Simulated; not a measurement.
Single-point calculation, with input and output: BaO

BaO (P6₃/mmc, 4 atoms in the cell), computed with DFT, PBEsol, plane waves, PAW, no spin polarisation.

The structure was built on a prototype by a generator. The geometry comes from this level: r2SCAN. Figures and captions count atoms from 1; the log counts them from 0 in places.

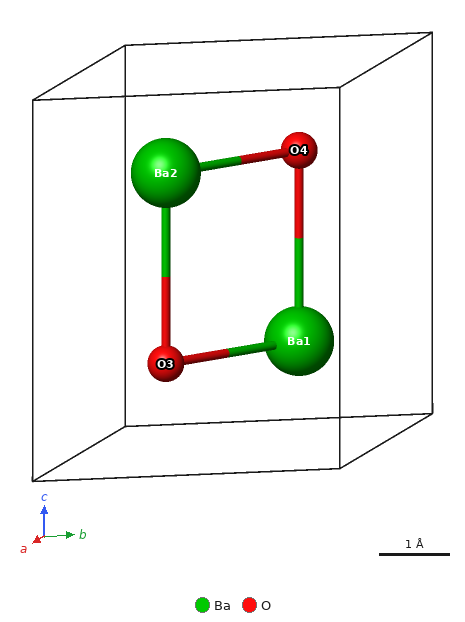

Fig. 1: The input geometry (ball-and-stick view of the cell of the calculation, seen slightly off an axis; atoms are numbered from 1 in the order of the input). An atom can appear more than once, as a periodic image.

## Input file
```yaml
crystal:
  lattice:
    - [4.5369926256, 0.0, 0.0]
    - [-2.2684963128, 3.9291508706, 0.0]
    - [0.0, 0.0, 5.5792976476]
  atoms:
    - { symbol: Ba, position: [0.3333333333, 0.6666666667, 0.25] }
    - { symbol: Ba, position: [0.6666666667, 0.3333333333, 0.75] }
    - { symbol: O, position: [0.6666666667, 0.3333333333, 0.25] }
    - { symbol: O, position: [0.3333333333, 0.6666666667, 0.75] }
kpoints:
  mp_grid: { grid: [6, 6, 4] }
hamiltonian:
  xc: pbesol
scf:
  occupations: { method: fixed }
  n_extra_bands: 5
output:
  forces: true
  stress: true
  eigenvalues: true
  write_density: true
  write_potential: true
  elf: true
  volumetric_format: npy
```

Hardware: 4 threads of Arm Neoverse N1, 112 GiB of memory available, shared host.

Launch command:
```bash
dft run input.yaml --threads 4 --pin off --max-ram 3686MiB --backend cpu --events-out ev --progress --plain --runs-dir out
```

## Log
```
scf.n_extra_bands = 5 over 16 filled bands (N_el = 32.0): the run solves 21 bands
Engine: dft, aarch64-unknown-linux-gnu
Pseudopotentials: kind: paw
Pseudopotential: Ba, paw, valence charge 10, recommended cutoff 420 eV (normal), Ba.paw
Pseudopotential: O, paw, valence charge 6, recommended cutoff 420 eV (normal), O.paw
Functional definition: PBEsol
  exchange = pbesol_x
  correlation = pbesol_c
Crystal: 4 atoms, lattice volume = 99.460 Å³
Basis set: ecut = 420 eV, 1897 PW (Γ), exchange–correlation on 64×64×80 points (8 copies of the dense FFT grid, shifted against one another)
Bands: 21, of which v1, the nominal top of the filled ones, is band 16 counted from 1 (15 counted from 0)
Symmetry: 24 space group operations
Space group: P63/mmc (ITA 194), of the structure as read, at distance tolerance 4.6e-5 Å
k-points: 21 of 144
Non-local potential: Ba, projectors of the file, l = 0: 3, l = 1: 2, l = 2: 2, l = 3: 2
Non-local potential: O, projectors of the file, l = 0: 2, l = 1: 2, l = 2: 1
PAW form: soft (Blöchl's): semilocal exchange-correlation on the pseudo side does not see the compensation charge
PAW frozen core: Ba, regenerated for the run's functional, and the local potential with it (the file was generated under x = pbe(κ = 0.804, μ = 0.2195149727645171), c = pbe(β = 0.06672455060314922))
PAW frozen core: O, regenerated for the run's functional, and the local potential with it (the file was generated under x = pbe(κ = 0.804, μ = 0.2195149727645171), c = pbe(β = 0.06672455060314922))
PAW one-centre angular grid: Ba, 194 points (default); XC on 64 Gauss nodes
PAW one-centre angular grid: O, 110 points (default); XC on 64 Gauss nodes
Initial density: superposition of atomic densities (neutral atoms: chi_scale 0, normalization atom), corrected by the library's trained network
Initial wavefunctions: pseudopotential atomic-orbital guess
Functional: x = pbesol(κ = 0.804, μ = 0.12345679012345678), c = pbesol(β = 0.046)
SCF iter   1: F=—  HF=-12852.062822 eV  |F-HF|=—  |Δ(HF+E_count)|=         —  Δρ=9.46e-3  dr2=7.89e-2  ethr=1.77e-3  ⟨swp⟩=4.6  Hψ=2121  notcnv=0  defer=58
preconditioner: auto → Resta (q_TF=auto, 2.258 Å⁻¹)  ε∞=3.7  [insulator: Δε(μ)=1.993 eV  Ē_g=12.020 eV  n_scr=22 (ndim 8)  ℏωp=19.7 eV  f_vac=0.104  ε∞_Penn≈3.7]
SCF iter   2: F=—  HF=-12852.051759 eV  |F-HF|=—  |Δ(HF+E_count)|=   1.11e-2  Δρ=4.90e-3  dr2=2.13e-2  ethr=2.46e-4  ⟨swp⟩=2.0  Hψ=935  notcnv=0  defer=62
SCF iter   3: F=—  HF=-12852.047552 eV  |F-HF|=—  |Δ(HF+E_count)|=   4.21e-3  Δρ=7.35e-4  dr2=4.26e-4  ethr=6.67e-5  ⟨swp⟩=2.0  Hψ=585  notcnv=0  defer=59
SCF iter   4: F=—  HF=-12852.047926 eV  |F-HF|=—  |Δ(HF+E_count)|=   3.74e-4  Δρ=1.28e-4  dr2=2.13e-5  ethr=1.33e-6  ⟨swp⟩=2.5  Hψ=747  notcnv=0  defer=62
SCF iter   5: F=—  HF=-12852.047936 eV  |F-HF|=—  |Δ(HF+E_count)|=   1.01e-5  Δρ=3.35e-5  dr2=1.57e-6  ethr=6.64e-8  ⟨swp⟩=2.3  Hψ=684  notcnv=0  defer=31
SCF iter   6: F=—  HF=-12852.047939 eV  |F-HF|=—  |Δ(HF+E_count)|=   3.15e-6  Δρ=1.06e-5  dr2=1.66e-7  ethr=4.91e-9  ⟨swp⟩=2.0  Hψ=685  notcnv=0  defer=32
SCF iter   7: F=-12852.047939 eV  HF=-12852.047939 eV  |F-HF|=2.14e-9  |Δ(HF+E_count)|=   1.50e-7  Δρ=9.44e-7  dr2=1.01e-9  ethr=3.13e-10  ⟨swp⟩=14.4  Hψ=3980  notcnv=0
SCF 1 converged in 7 iterations: F = -12852.047939 eV  dr2 = 1.01e-9
  greatest PAW one-centre occupation: 0.955 electrons in one spin orbital (limit 2), on the Ba atom at site 1 (counted from 0), in its partial waves of l = 0
```

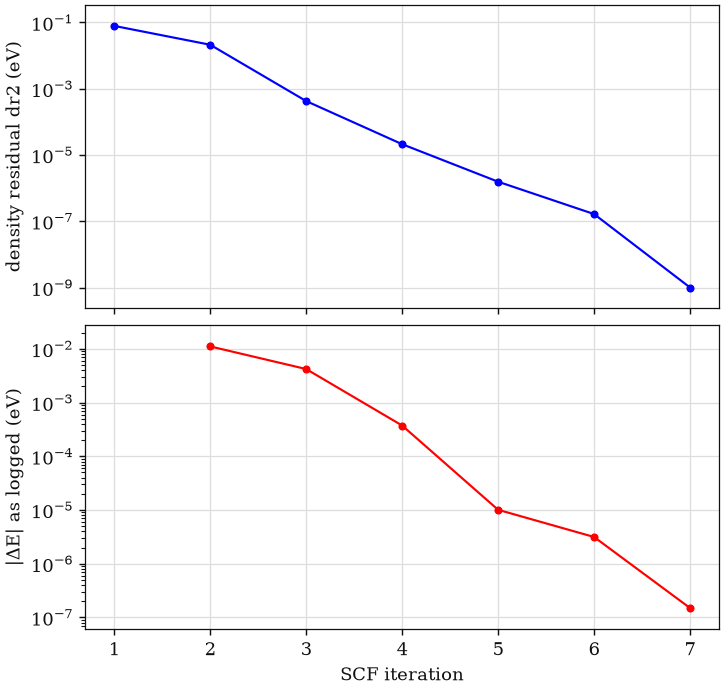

Fig. 2: Convergence of the self-consistent field: density residual dr2 and size of the energy change against the SCF iteration. The residual falls at every step.

```
SCF converged after 7 iterations
Free energy (F): -12852.047939 eV
Harris-Foulkes:  -12852.047939 eV  (|F-HF|=2.14e-9)
Internal energy: -12852.047939 eV  (E = F + TS)
E sigma→0 (E₀):  -12852.047939 eV
Fermi energy:    6.685739 eV
--- Per-component energies (eV) ---
  E_band       = -88.836471
  E_kinetic    = 687.773201
  E_local      = -1437.218882  (includes V_loc(G=0)·N_el)
  E_nonlocal   = 213.452675
  E_hartree    = 526.504857
  E_xc         = -482.256621
  E_vxc        = -461.847525  (∫ρ·V_xc dr)
  E_paw        = -10584.616297  (= ΣΔE_a)
  E_vpaw       = -144.009725  (= ΣTr[D̂ρ^β])
  E_aug_tail   = 0.004778  (compensation charges beyond the density's cutoff)
  E_ewald      = -1776.065093
  E_core_change = 0.373442  (= ΣΔE_core)
  E_smearing   = -0.000000  (= −TS)
  E_closure    = 0.000000  (closes the sum)
  Σ components = -12852.047939   (vs F -12852.047939, Δ=0.00e0)
--- Forces (eV/Å), atoms counted from 1 ---
  atom   1  Ba     0.00000000    -0.00000000     0.00000000
  atom   2  Ba    -0.00000000     0.00000000     0.00000000
  atom   3  O      0.00000000     0.00000000     0.00000000
  atom   4  O     -0.00000000    -0.00000000     0.00000000
  max |Σ_I F_I| component: 2.78e-17 eV/Å
--- Stress (GPa, compression-positive) ---
       -1.755641       0.000000       0.000000
        0.000000      -1.755641       0.000000
        0.000000       0.000000      -1.824676
  P = ⅓ Tr σ = -1.7787 GPa (-17.787 kbar)
--- Band table (eV; the first three rows and the last of 21) ---
  k-point 0: bands = ["-18.9811", "-18.6546", "-8.4567", "-8.2591", "-4.9658", "-4.2596", "-4.2596", "-3.7857", "-3.7857", "-3.4848", "5.2165", "5.2165", "5.6392", "5.6392", "6.1690", "6.6791", "8.8375", "11.2989", "11.2989", "12.1841", "13.1853"]
  k-point 1: bands = ["-18.9333", "-18.7023", "-8.5259", "-8.3742", "-4.5509", "-4.1916", "-4.1916", "-3.8564", "-3.8564", "-3.4735", "5.2175", "5.2175", "5.5203", "5.5203", "5.5906", "6.1067", "9.3055", "11.4308", "11.8210", "11.8210", "13.4404"]
  k-point 2: bands = ["-18.8178", "-18.8178", "-8.5349", "-8.5349", "-4.0253", "-4.0253", "-4.0253", "-4.0253", "-3.8037", "-3.8037", "5.3125", "5.3125", "5.3125", "5.3125", "5.3585", "5.3585", "10.2355", "10.2355", "12.8678", "12.8678", "12.8678"]
  k-point 20: bands = ["-18.7578", "-18.7578", "-9.0320", "-9.0320", "-4.3669", "-4.3669", "-3.7239", "-3.7239", "-3.3607", "-3.3607", "5.0016", "5.0016", "5.4626", "5.4626", "6.4781", "6.4781", "9.9893", "9.9893", "12.5122", "12.5122", "12.9707"]
```

## File rho_z.tsv
```
# z_ang	rho[e/angstrom^3]
# format = dft-planar-average/11
# lattice	4.536992626	0.000000000	0.000000000
# lattice	-2.268496313	3.929150871	0.000000000
# lattice	0.000000000	0.000000000	5.579297648
# sites	4
# site	56	0.000000000	2.619433914	1.394824412
# site	56	2.268496313	1.309716957	4.184473236
# site	8	2.268496313	1.309716957	1.394824412
# site	8	0.000000000	2.619433914	4.184473236
0.000000	6.389563e-2
0.139482	7.124650e-2
0.278965	9.476381e-2
0.418447	1.371944e-1
0.557930	2.000617e-1
0.697412	2.804036e-1
0.836895	3.735237e-1
0.976377	4.755695e-1
1.115860	5.734557e-1
1.255342	6.442808e-1
1.394824	6.698842e-1
1.534307	6.442808e-1
1.673789	5.734557e-1
1.813272	4.755695e-1
1.952754	3.735237e-1
2.092237	2.804036e-1
2.231719	2.000617e-1
2.371202	1.371944e-1
2.510684	9.476381e-2
2.650166	7.124650e-2
2.789649	6.389563e-2
2.929131	7.124650e-2
3.068614	9.476381e-2
3.208096	1.371944e-1
3.347579	2.000617e-1
3.487061	2.804036e-1
3.626543	3.735237e-1
3.766026	4.755695e-1
3.905508	5.734557e-1
4.044991	6.442808e-1
4.184473	6.698842e-1
4.323956	6.442808e-1
4.463438	5.734557e-1
4.602921	4.755695e-1
4.742403	3.735237e-1
4.881885	2.804036e-1
5.021368	2.000617e-1
5.160850	1.371944e-1
5.300333	9.476381e-2
5.439815	7.124650e-2
```

## File v_z.tsv
```
# z_ang	v_es[eV]	v_tot[eV]
# format = dft-planar-average/11
# xc	pbesol
# density_cutoff_ev	1680
# datasets	Ba=:simpson_from_first_knot:soft:shift=-1146388	O=:simpson_from_first_knot:soft:shift=-234619
# lattice	4.536992626	0.000000000	0.000000000
# lattice	-2.268496313	3.929150871	0.000000000
# lattice	0.000000000	0.000000000	5.579297648
# sites	4
# site	56	0.000000000	2.619433914	1.394824412
# site	56	2.268496313	1.309716957	4.184473236
# site	8	2.268496313	1.309716957	1.394824412
# site	8	0.000000000	2.619433914	4.184473236
0.000000	8.635259e0	2.520325e0
0.139482	8.515757e0	2.309098e0
0.278965	8.099917e0	1.530106e0
0.418447	7.301674e0	2.528241e-2
0.557930	6.192590e0	-1.939857e0
0.697412	4.816332e0	-4.218390e0
0.836895	3.011270e0	-6.929527e0
0.976377	1.175148e0	-9.568448e0
1.115860	-3.281474e-1	-1.170145e1
1.255342	-1.358048e0	-1.312004e1
1.394824	-1.721568e0	-1.362064e1
1.534307	-1.358048e0	-1.312004e1
1.673789	-3.281474e-1	-1.170145e1
1.813272	1.175148e0	-9.568448e0
1.952754	3.011270e0	-6.929527e0
2.092237	4.816332e0	-4.218390e0
2.231719	6.192590e0	-1.939857e0
2.371202	7.301674e0	2.528241e-2
2.510684	8.099917e0	1.530106e0
2.650166	8.515757e0	2.309098e0
2.789649	8.635259e0	2.520325e0
2.929131	8.515757e0	2.309098e0
3.068614	8.099917e0	1.530106e0
3.208096	7.301674e0	2.528241e-2
3.347579	6.192590e0	-1.939857e0
3.487061	4.816332e0	-4.218390e0
3.626543	3.011270e0	-6.929527e0
3.766026	1.175148e0	-9.568448e0
3.905508	-3.281474e-1	-1.170145e1
4.044991	-1.358048e0	-1.312004e1
4.184473	-1.721568e0	-1.362064e1
4.323956	-1.358048e0	-1.312004e1
4.463438	-3.281474e-1	-1.170145e1
4.602921	1.175148e0	-9.568448e0
4.742403	3.011270e0	-6.929527e0
4.881885	4.816332e0	-4.218390e0
5.021368	6.192590e0	-1.939857e0
5.160850	7.301674e0	2.528241e-2
5.300333	8.099917e0	1.530106e0
5.439815	8.515757e0	2.309098e0
```

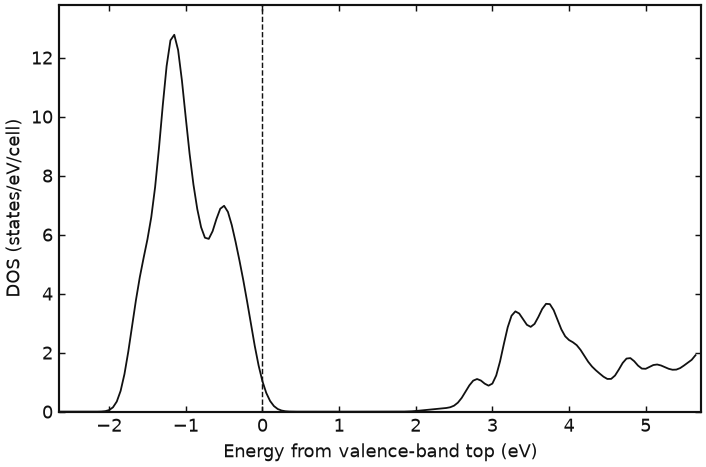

Fig. 3: Density of states (the curve is built from the levels of the k mesh with Gaussians 0.3 eV wide, which also blur the band edges), with energies from the valence-band top. There is a gap of 2.15 eV on the k-point mesh. Small ripples come from the finite k-point mesh.

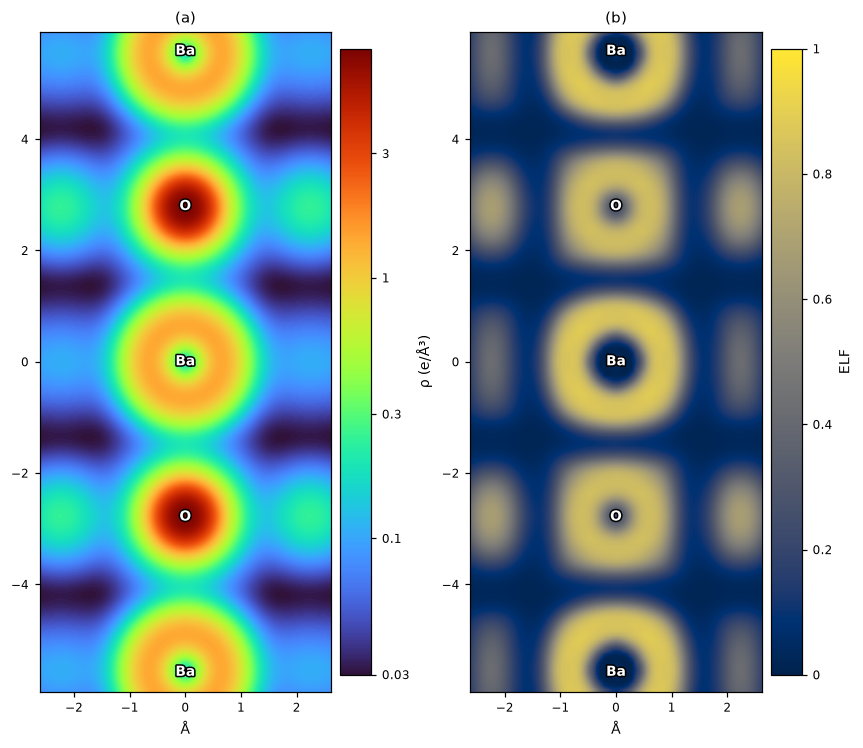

Fig. 4: (a) valence pseudo-density; (b) electron localisation function on the (100) plane of the conventional cell. Ba–O (2.79 Å): ρ is about 0.22 e/Å³ halfway; the ELF is about 0.15 at the midpoint, which marks ionic bonding with no shared pair. Away from the nuclei the density in this plane falls to 0.03 e/Å³ at its lowest. The strong features right at Ba lie inside the PAW spheres (semicore, d or f shells) and say nothing about bonding. The fields are those of the smooth PAW valence density.

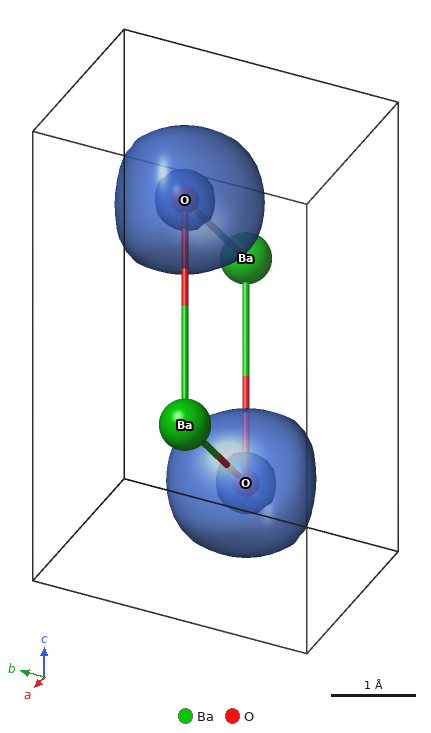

Fig. 5: Isosurface of the ELF at 0.7 (blue), seen at an oblique angle. Only the valence region is drawn (cores and ρ < 0.01 e/Å³ removed). Sticks mark near contacts. The outline is the cell set on symmetry axes. Along the contacts the grid gives the following. Ba–O (2.79 Å): the ELF is about 0.15 at the midpoint, which marks a largely ionic contact.

## Summary

```csv
quantity,value
outcome,converged
space group (tolerance 0.01 Å),P6₃/mmc (194)
electrons treated,32
free energy,−12852.0479 eV
Fermi energy,6.686 eV
gap on the k-point mesh,2.15 eV
pressure,−1.78 GPa
largest force (length of the vector),under 0.001 eV/Å
wall time,2 s (CPU time 6.9 s)
peak memory,0.39 GiB
```
